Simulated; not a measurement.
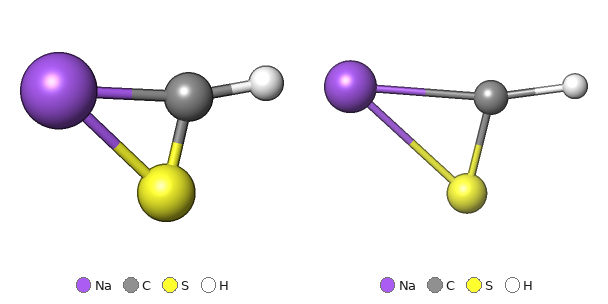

The picture comes from a calculation with the program.

The same structure drawn twice, from different directions.

Geometry: moved along internal coordinates away from the minimum.

Description:

The molecule is CHNaS. All atoms lie on one plane. Coordination, clear cases only: 1 C T-shaped.

The run behind this (4 atoms in its input) needed 1.6 s (wall time) on 2 threads (processor not recorded). The program was a development build.
